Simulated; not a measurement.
# From HSE06 to G0W0: GaN (P6_3mc)

Aim: the quasiparticle gap of GaN (P6_3mc), starting from HSE06.

Program: the unnamed code. Level of theory: HSE06, then G0W0 on it, plane waves, PAW. Results are calculated unless marked as measured.

The database entry behind the starting cell differs from later determinations by our own check (about 0.3 % short, ideal inner coordinate), so it need not match the best structure at ambient conditions.

### Step 1. Set-up

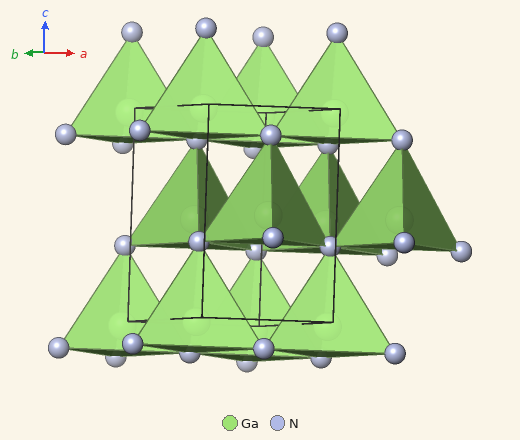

Start, viewed slightly off an axis; gallium green, nitrogen light blue. 2×2×1 cells are drawn. Some periodic images of atoms are drawn too.

The cell and positions come from the Crystallography Open Database and are kept as given unless a step says otherwise. The default PAW set here is soft_2. Its files were made with PBE.

### Step 2. HSE06 levels on the mesh and at listed points

HSE06 mixes in a quarter of exact exchange at short range.

This step: DFT, HSE06, plane waves, PAW.

Contents of input.yaml:

```yaml
crystal:
  lattice:
    - [3.18, 0.0, 0.0]
    - [-1.59, 2.753960784, 0.0]
    - [0.0, 0.0, 5.166]
  atoms:
    - { symbol: Ga, position: [0.3333333333, 0.6666666667, 0.0] }
    - { symbol: Ga, position: [0.6666666667, 0.3333333333, 0.5] }
    - { symbol: "N", position: [0.3333333333, 0.6666666667, 0.375] }
    - { symbol: "N", position: [0.6666666667, 0.3333333333, 0.875] }
kpoints:
  mp_grid: { grid: [6, 6, 4] }
  band_path:
    path:
      - [0.0, 0.0, 0.0]
      - [0.5, 0.0, 0.0]
      - [0.33333333, 0.33333333, 0.0]
      - [0.0, 0.0, 0.5]
      - [0.5, 0.0, 0.5]
      - [0.33333333, 0.33333333, 0.5]
    npoints: 1
hamiltonian:
  xc: hse06
scf:
  occupations: { method: fixed }
  n_extra_bands: 5
output:
  eigenvalues: true
```

Started as:

```console
dft run input.yaml --threads 3 --pin off --max-ram 92160MiB --backend cuda --events-out ev --progress --plain --runs-dir out --devices 1 --max-vram 13GiB  # rebuilt from the run's record
```

Numbers of over 12 decimals in the logs are rounded to 6 here.

Log:

```text
scf.n_extra_bands = 5 over 18 filled bands (N_el = 36.0): the run solves 23 bands
GPUs: using 1 of 1 available (devices: 1).
Engine: dft, x86_64-unknown-linux-gnu
Pseudopotentials: kind: paw
Pseudopotential: Ga, paw, valence charge 13, recommended cutoff 420 eV (normal), Ga.paw
Pseudopotential: N, paw, valence charge 5, recommended cutoff 420 eV (normal), N.paw
Functional definition: HSE06
  parameter a = 0.25
  parameter omega = 0.11/bohr
  exchange = pbe_x - a*pbe_x_sr(omega) + a*exact_x_sr(omega)
  correlation = pbe_c
davidson cushion auto → on  (no smearing: the cushion is to keep the highest requested band from converging to the state above it; pin scf.eigensolver.cushion to override)
device memory: the entry about to start is reckoned to put 0.6 GiB on a device that reports 26.1 GiB free (of which the cap on the GPU budget leaves the run 13.0 GiB)
GPU FFT provider: cuFFT
GPU libraries: cuBLAS 13.8.2, cuFFT 12.4.0, cuSOLVER 12.3.4
Crystal: 4 atoms, lattice volume = 45.242 Å³
Basis set: ecut = 420 eV, 881 PW (Γ)
Bands: 23, of which v1, the nominal top of the filled ones, is band 18 counted from 1 (17 counted from 0)
Symmetry: 12 space group operations
Space group: P63mc (ITA 186), of the structure as read, at distance tolerance 3.6e-5 Å
k-points: 21 of 144 (time reversal used)
Non-local potential: Ga, projectors of the file, l = 0: 2, l = 1: 2, l = 2: 3, l = 3: 1
Non-local potential: N, projectors of the file, l = 0: 2, l = 1: 2, l = 2: 1
PAW form: soft (Blöchl's): semilocal exchange-correlation on the pseudo side does not see the compensation charge
PAW frozen core: Ga, regenerated for the run's functional, and the local potential with it (the file was generated under x = pbe(κ = 0.804, μ = 0.219515), c = pbe(β = 0.066725))
PAW frozen core: N, regenerated for the run's functional, and the local potential with it (the file was generated under x = pbe(κ = 0.804, μ = 0.219515), c = pbe(β = 0.066725))
PAW one-centre angular grid: Ga, 590 points (default); XC on 64 Gauss nodes
PAW one-centre angular grid: N, 110 points (default); XC on 64 Gauss nodes
Initial density: superposition of atomic densities (neutral atoms: chi_scale 0, normalization atom), corrected by the library's trained network
Initial wavefunctions: pseudopotential atomic-orbital guess
GPU buffer pool allocated for 20736 grid points (all kernels)
GPU transforms: local potential and band sums: pruned to the plane-wave sphere, on 24×24×36
Functional: x = pbe(κ = 0.804, μ = 0.219515), c = pbe(β = 0.066725), warm-up for x = pbe(κ = 0.804, μ = 0.219515) + 0.25 (exact − pbe) at short range (hse, ω = 0.207870 Å⁻¹), c = pbe(β = 0.066725); HSE06 as pw.x's `hse` composes it (authors' and Libxc's form: `xc: wpbeh`)
SCF iter   1: F=—  HF=-8335.799813 eV  |F-HF|=—  |Δ(HF+E_count)|=         —  Δρ=9.17e-4  dr2=2.17e-4  ethr=1.77e-3  ⟨swp⟩=2.0  Hψ=3304  notcnv=0
preconditioner: auto → none  [insulator: Δε(μ)=1.958 eV  Ē_g=17.287 eV  n_scr=22 (ndim 8)  ℏωp=33.1 eV  f_vac=0.008]
SCF iter   2: F=-8335.800173 eV  HF=-8335.800113 eV  |F-HF|=5.97e-5  |Δ(HF+E_count)|=   3.01e-4  Δρ=4.61e-4  dr2=5.90e-5  ethr=6.02e-7  ⟨swp⟩=5.0  Hψ=1887  notcnv=0  defer=1
SCF 1 stopped early in 2 iterations: F = -8335.800173 eV  dr2 = 5.90e-5
  greatest PAW one-centre occupation: 0.995 electrons in one spin orbital (limit 2), on the Ga atom at site 0 (counted from 0), in its partial waves of l = 2
device memory: the entry about to start is reckoned to put 1.3 GiB on a device that reports 26.1 GiB free (of which the cap on the GPU budget leaves the run 13.0 GiB)
GPU FFT provider: cuFFT
GPU libraries: cuBLAS 13.8.2, cuFFT 12.4.0, cuSOLVER 12.3.4
Initial density: handed on by an earlier stage of this run
Initial wavefunctions: those handed on with the density
GPU buffer pool allocated for 20736 grid points (all kernels)
GPU transforms: local potential and band sums: pruned to the plane-wave sphere, on 24×24×36
Functional: x = pbe(κ = 0.804, μ = 0.219515) + 0.25 (exact − pbe) at short range (hse, ω = 0.207870 Å⁻¹), c = pbe(β = 0.066725); HSE06 as pw.x's `hse` composes it (authors' and Libxc's form: `xc: wpbeh`)
Exchange kernel: α = 0.2500, screened, ω = 0.2079 Å⁻¹, Wigner–Seitz truncation, v(0) = 1044.1015 eV·Å³, q-mesh 6×6×4, nearest image of the exchange supercell L = 19.08 Å, pair-density grid 18×18×30, without the augmentation charges, whose exchange is taken in its separable form by FFT convolution over the k-point mesh (sized by the pseudopotential files, 20×20×36 at the most), smooth part of the exact exchange by density-matrix convolution in up to 2.41 GiB of GPU memory as planned if the GPU has room (build and FFT work areas not counted)
Frozen-core exchange: fock
SCF iter   1: F=—  HF=-8336.828285 eV  |F-HF|=—  |Δ(HF+E_count)|=         —  Δρ=1.75e-2  dr2=5.48e-2  ethr=1.64e-6  ⟨swp⟩=7.5  Hψ=2622  notcnv=0
preconditioner: auto → none  [insulator: Δε(μ)=3.184 eV  Ē_g=20.421 eV  n_scr=22 (ndim 8)  ℏωp=33.1 eV  f_vac=0.008]
SCF iter   2: F=—  HF=-8336.801696 eV  |F-HF|=—  |Δ(HF+E_count)|=   2.66e-2  Δρ=4.30e-3  dr2=5.63e-3  ethr=1.64e-6  ⟨swp⟩=4.0  Hψ=2036  notcnv=0
SCF iter   3: F=—  HF=-8336.817439 eV  |F-HF|=—  |Δ(HF+E_count)|=   1.57e-2  Δρ=4.34e-3  dr2=3.12e-3  ethr=1.64e-6  ⟨swp⟩=4.0  Hψ=2022  notcnv=0
SCF iter   4: F=—  HF=-8336.816964 eV  |F-HF|=—  |Δ(HF+E_count)|=   4.75e-4  Δρ=1.46e-3  dr2=4.97e-4  ethr=1.64e-6  ⟨swp⟩=3.0  Hψ=1354  notcnv=0
SCF iter   5: F=—  HF=-8336.816968 eV  |F-HF|=—  |Δ(HF+E_count)|=   3.24e-6  Δρ=3.76e-4  dr2=7.98e-5  ethr=8.79e-7  ⟨swp⟩=3.0  Hψ=1243  notcnv=0
SCF iter   6: F=-8336.817226 eV  HF=-8336.817250 eV  |F-HF|=2.39e-5  |Δ(HF+E_count)|=   2.83e-4  Δρ=2.73e-4  dr2=1.39e-5  ethr=1.59e-7  ⟨swp⟩=4.0  Hψ=1678  notcnv=0
SCF 2 stopped early in 6 iterations: F = -8336.817226 eV  dr2 = 1.39e-5
  greatest PAW one-centre occupation: 0.996 electrons in one spin orbital (limit 2), on the Ga atom at site 1 (counted from 0), in its partial waves of l = 2
hybrid outer 1: dexx = +1.787e-2 eV, tail = 1.15e-4 eV
GPU FFT provider: cuFFT
GPU libraries: cuBLAS 13.8.2, cuFFT 12.4.0, cuSOLVER 12.3.4
GPU buffer pool allocated for 20736 grid points (all kernels)
GPU transforms: local potential and band sums: pruned to the plane-wave sphere, on 24×24×36
Exchange kernel: α = 0.2500, screened, ω = 0.2079 Å⁻¹, Wigner–Seitz truncation, v(0) = 1044.1015 eV·Å³, q-mesh 6×6×4, nearest image of the exchange supercell L = 19.08 Å, pair-density grid 18×18×30, without the augmentation charges, whose exchange is taken in its separable form by FFT convolution over the k-point mesh (sized by the pseudopotential files, 20×20×36 at the most), smooth part of the exact exchange by density-matrix convolution in up to 2.41 GiB of GPU memory as planned if the GPU has room (build and FFT work areas not counted)
Frozen-core exchange: fock
SCF iter   1: F=—  HF=-8336.816656 eV  |F-HF|=—  |Δ(HF+E_count)|=         —  Δρ=1.06e-4  dr2=5.87e-6  ethr=1.60e-6  ⟨swp⟩=3.0  Hψ=1146  notcnv=0
preconditioner: auto → none  [insulator: Δε(μ)=3.232 eV  Ē_g=20.255 eV  n_scr=22 (ndim 8)  ℏωp=33.1 eV  f_vac=0.011]
iter 2 solved again at ethr=1.28e-10 eV; its pass at ethr=1.53e-8 eV (dr2=4.60e-8 eV) is discarded
SCF iter   2: F=—  HF=-8336.816659 eV  |F-HF|=—  |Δ(HF+E_count)|=   2.50e-6  Δρ=1.60e-5  dr2=2.58e-7  ethr=1.28e-10  ⟨swp⟩=2.7  Hψ=2981  notcnv=0
SCF iter   3: F=—  HF=-8336.816661 eV  |F-HF|=—  |Δ(HF+E_count)|=   2.38e-6  Δρ=2.80e-5  dr2=2.60e-7  ethr=1.28e-10  ⟨swp⟩=4.6  Hψ=2032  notcnv=0
SCF iter   4: F=-8336.816661 eV  HF=-8336.816661 eV  |F-HF|=2.59e-8  |Δ(HF+E_count)|=   5.01e-8  Δρ=4.80e-6  dr2=9.97e-9  ethr=1.28e-10  ⟨swp⟩=4.0  Hψ=1695  notcnv=0
SCF 3 converged in 4 iterations: F = -8336.816661 eV  dr2 = 9.97e-9
hybrid outer 2: dexx = +2.213e-6 eV, tail = 1.75e-7 eV, Δε = 7.70e-3 eV (about 3.81e-4 eV left of the loop's levels)
device memory: the entry about to start is reckoned to put 0.4 GiB on a device that reports 26.5 GiB free (of which the cap on the GPU budget leaves the run 13.0 GiB)
NSCF: frozen V_eff on 6 k-points
hybrid SCF converged: 2 outer / 10 inner (+2 warm-up), last move |dexx| = 2.21e-6 eV, tail = 1.75e-7 eV
Stability not checked: this state was not tested for a lower state beside it, because the functional holds exact exchange (a hybrid, or Hartree-Fock), whose exchange loop this test does not read (fock_operator; see scf.lower_state_search)
Free energy (F): -8336.816661 eV
Frozen-core exchange: fock
Harris-Foulkes:  -8336.816661 eV  (|F-HF|=2.59e-8)
Internal energy: -8336.816661 eV  (E = F + TS)
E sigma→0 (E₀):  -8336.816661 eV
Fermi energy:    9.018836 eV
--- Per-component energies (eV) ---
  E_band       = -87.568080
  E_kinetic    = 494.356565
  E_local      = -3895.914301  (includes V_loc(G=0)·N_el)
  E_nonlocal   = 949.759013
  E_hartree    = 1801.716652
  E_xc         = -207.373558
  E_vxc        = -214.611540  (∫ρ·V_xc dr)
  E_exx        = -124.107508  (= α·E_x^exact, valence–valence)
  E_paw        = -4171.607042  (= ΣΔE_a)
  E_vpaw       = -776.377515  (= ΣTr[D̂ρ^β])
  E_aug_tail   = 0.000048  (compensation charges beyond the density's cutoff)
  E_ewald      = -3183.826728
  E_core_change = 0.180199  (= ΣΔE_core)
  E_smearing   = -0.000000  (= −TS)
  E_closure    = -0.000000  (closes the sum)
  Σ components = -8336.816661   (vs F -8336.816661, Δ=1.82e-12)
--- Band table (eV; the first three rows and the last of 21) ---
  k-point 0: bands = [... 14 lower, 7.8713, 8.9611, 9.0188, 9.0188, 12.2519, 14.7546, 20.0338, 20.5256, ... 1 higher]
  k-point 1: bands = [... 14 lower, 8.0311, 8.0311, 8.8427, 8.8427, 13.4451, 14.8673, 19.5832, 20.2557, ... 1 higher]
  k-point 2: bands = [... 14 lower, 8.4292, 8.4292, 8.4292, 8.4292, 14.7230, 14.7230, 19.1655, 19.1655, ... 1 higher]
  k-point 20: bands = [... 14 lower, 4.4756, 4.4756, 7.4071, 7.4071, 16.9825, 16.9825, 17.7351, 17.7351, ... 1 higher]
```

Wall time 23 s (1 × NVIDIA H100 80GB HBM3 (shared by 6 runs) with 3 threads of AMD EPYC 7R13 (Zen 3), shared host); peak memory 1.4 GiB; 29 s of CPU time.

In the SCF lines HF is the Harris–Foulkes energy and dr2 the Hartree energy of the density residual, in eV; the loop may stop once dr2 is under the threshold and the program's other checks hold. Hψ counts applications of the Hamiltonian.

This step gave:

```
gap                     : 3.233 eV
valence top at          : Γ
conduction bottom at    : Γ
least direct gap        : 3.233 eV
exact-exchange fraction : 0.25
```

Over mesh and listed points the gap is 3.233 eV, direct, at k = Γ.

(Part 1 of 2 ends here.)

[Paths, hosts, dates, memory and timing lines, banners, echoed tables and standing remarks are left out of the program output.]

[Logs are printed without paths, hosts, clocks, repeated set-up lines and the standing remarks that a program may print on its own settings, such as how far it seeks lower states.]

[Runs of the session that timed out or met a known fault of the program may be left out.]

[Cells called generated may have been cut or substituted from an entry of the Crystallography Open Database or the Materials Project.]

[Hosts, paths, dates, database ids (printed as entryN), source tags and the programs' standing remarks are cut or masked in the printed files.]

[Where an RPA ε∞ is given, it is that of the G0W0 mesh and is not shown converged in it. Names of k-points follow the symmetry that the program found, which can be lower than the space group named. Band edges on a path are those of the sampled points; other points can move an edge, and change direct to indirect where valleys lie close.]

[Hybrid gaps are those of their k-mesh and are not shown converged in it.]
